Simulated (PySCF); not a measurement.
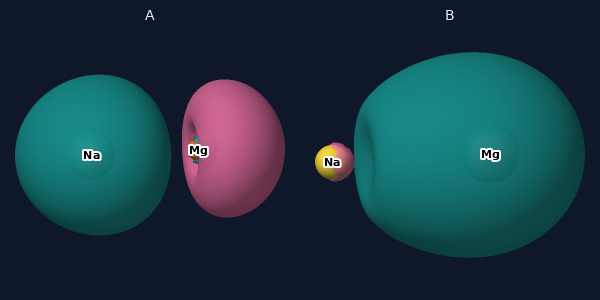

*NaMg (charge +1). Two frontier orbitals, each drawn at the value that holds 80 % of its norm (teal and pink are the two phases), in no order; of a degenerate pair one member is drawn.*

Level of theory: PySCF 2.14.0, PBE0/aug-cc-pVDZ(-PP), non-relativistic Hamiltonian with scalar-relativistic core potentials where named, at a bond length of 3.214 Å.

**Label each orbital by symmetry, say whether it is occupied, and order them by energy.**

Orbital B: σ, occupied, −10.16 eV; mainly on Mg (80 %).
Orbital A: σ, empty, −6.18 eV; shared between the atoms (Na 55 %, Mg 45 %).
